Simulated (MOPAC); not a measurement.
# C2H5FGe (SMILES C[CH2][Ge][F]) at PM3 (COSMO dichloromethane)

Aim: the energy difference between two shapes of C2H5FGe at PM3 (COSMO dichloromethane), from 2 runs. The job is set up through an ASE script.

Program for the calculation: MOPAC 23.2.5.

4 further runs of the same task are left out: 1 that didn't finish, 3 set aside as unsound or not needed.

## (1) The system as given

C2H5FGe has 9 atoms, charge 0, and is taken as a singlet. As SMILES, `C[CH2][Ge][F]`. The shape comes from GFN2-xTB, which is rough for such elements, and wasn't checked as a minimum. This is one conformer, not always the lowest.

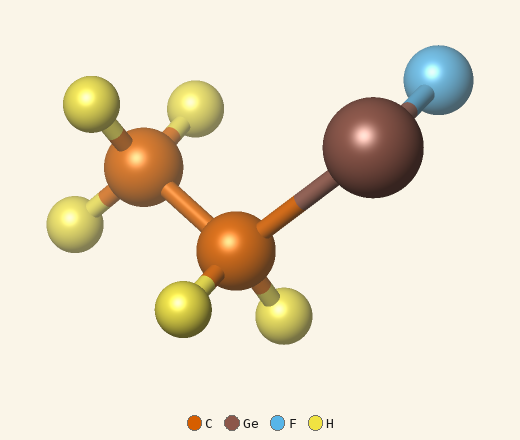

Viewed from a chosen angle; carbon orange, germanium brown, fluorine blue, hydrogen yellow.

## (2) The energy at PM3 (COSMO dichloromethane)

Contents of mol.xyz:

```xyz
9

C     -0.468040     0.817290    -0.267400
C      0.116240    -0.203170     0.711830
Ge     1.703770    -1.239340    -0.076350
F      0.730340    -1.962970    -1.434940
H     -0.769510     0.320900    -1.187980
H     -1.340420     1.315200     0.155150
H      0.270610     1.579490    -0.517850
H     -0.658730    -0.929180     0.981410
H      0.415740     0.301790     1.636140
```

Contents of run.py:

```python
from ase.calculators.mopac import MOPAC
from ase.io import read

atoms = read("mol.xyz")
mopac = MOPAC(label="job", method="PM3", task="1SCF GRADIENTS PRECISE EPS=8.93 SCFCRT=1D-5 THREADS=1 AUX(PRECISION=6)", charge=0)
atoms.calc = mopac
e = atoms.get_potential_energy()
print("energy / eV: %.6f" % e)
print("forces (eV/A):")
for sym, f in zip(atoms.get_chemical_symbols(), atoms.get_forces()):
    print(f"{sym:2s} {f[0]:10.5f} {f[1]:10.5f} {f[2]:10.5f}")
print("dipole (e A):", atoms.get_dipole_moment().round(4))
```

The run is started by

```
$ export ASE_MOPAC_COMMAND="mopac PREFIX.mop > /dev/null 2>&1"
$ python run.py
```

Output:

```text
energy / eV: -1.149242
forces (eV/A):
C     1.09308   -1.17467    0.69868
C    -1.34584    1.51114   -0.17976
Ge   -1.80324   -0.70757   -1.69558
F     1.51583    0.68480    1.51691
H    -0.13164   -0.06493   -0.29880
H    -0.22129    0.09577    0.14837
H     0.09486    0.20180   -0.07713
H     0.23985   -0.36205   -0.09287
H     0.55839   -0.18430   -0.01980
dipole (e A): [0.4755 0.376  0.6679]
```

The calculator wrote job.mop:

```
PM3 1SCF GRADIENTS PRECISE EPS=8.93 SCFCRT=1D-5 THREADS=1 AUX(PRECISION=6) DISP RELSCF=0.0001 
Title: ASE calculation

 C  -0.46804 1 0.81729 1 -0.2674 1
 C  0.11624 1 -0.20317 1 0.71183 1
 Ge 1.70377 1 -1.23934 1 -0.07635 1
 F  0.73034 1 -1.96297 1 -1.43494 1
 H  -0.76951 1 0.3209 1 -1.18798 1
 H  -1.34042 1 1.3152 1 0.15515 1
 H  0.27061 1 1.57949 1 -0.51785 1
 H  -0.65873 1 -0.92918 1 0.98141 1
 H  0.41574 1 0.30179 1 1.63614 1
```

Wall time 0.6 s (1 thread of Arm Neoverse V1, shared host).

## (3) The distorted shape

Contents of mol.xyz:

```xyz
9

C     -0.461679     0.820076    -0.289256
C      0.135267    -0.208672     0.685801
Ge     1.696242    -1.221025    -0.037698
F      0.731113    -1.957261    -1.424757
H     -0.788294     0.345965    -1.211084
H     -1.307510     1.321109     0.104512
H      0.302398     1.572884    -0.521702
H     -0.661673    -0.936257     1.019445
H      0.436888     0.290538     1.622603
```

Contents of calc.py:

```python
from ase.calculators.mopac import MOPAC
from ase.io import read

atoms = read("mol.xyz")
mopac = MOPAC(label="job", method="PM3", task="1SCF GRADIENTS EPS=8.93 SCFCRT=1D-5 PRECISE AUX(PRECISION=9) THREADS=1")
atoms.calc = mopac
e = atoms.get_potential_energy()
print(f"heat of formation: {e:.6f} eV")
print("dipole (e A):", atoms.get_dipole_moment().round(4))
```

The run is started by

```
$ export ASE_MOPAC_COMMAND="mopac PREFIX.mop > /dev/null 2>&1"
$ python calc.py
```

Output:

```text
heat of formation: -1.001651 eV
dipole (e A): [0.5232 0.3387 0.6633]
```

The calculator wrote job.mop:

```
PM3 1SCF GRADIENTS EPS=8.93 SCFCRT=1D-5 PRECISE AUX(PRECISION=9) THREADS=1 DISP RELSCF=0.0001 
Title: ASE calculation

 C  -0.461679 1 0.820076 1 -0.289256 1
 C  0.135267 1 -0.208672 1 0.685801 1
 Ge 1.696242 1 -1.221025 1 -0.037698 1
 F  0.731113 1 -1.957261 1 -1.424757 1
 H  -0.788294 1 0.345965 1 -1.211084 1
 H  -1.30751 1 1.321109 1 0.104512 1
 H  0.302398 1 1.572884 1 -0.521702 1
 H  -0.661673 1 -0.936257 1 1.019445 1
 H  0.436888 1 0.290538 1 1.622603 1
```

Run time: 0.62 s. Hardware: 1 thread of Arm Neoverse V1, shared host.

## (4) Summary of results

At PM3 (COSMO dichloromethane):

```
                                                  quantity           value
                                 first shape: total energy    -30.91818 Eh
                                first shape: dipole moment          4.33 D
                                  first shape: HOMO energy        -9.88 eV
                                  first shape: LUMO energy        -2.47 eV
                                first shape: HOMO–LUMO gap         7.41 eV
    first shape: heat of formation at this unrelaxed shape  -26.5 kcal/mol
                     first shape: largest force on an atom      2.574 eV/Å
                             distorted shape: total energy    -30.91275 Eh
                            distorted shape: dipole moment          4.37 D
                              distorted shape: HOMO energy        -9.88 eV
                              distorted shape: LUMO energy        -2.52 eV
                            distorted shape: HOMO–LUMO gap         7.36 eV
distorted shape: heat of formation at this unrelaxed shape  -23.1 kcal/mol
                 distorted shape: largest force on an atom      3.167 eV/Å
                    energy change with the atoms displaced        0.148 eV
```

**Reading.** With the atoms displaced the energy rises by 0.15 eV (14.2 kJ/mol). The first shape isn't relaxed at this level, so the change isn't measured from a minimum. The largest force (first shape) is 2.57 eV/Å: the shape isn't a stationary point for this species at this level.
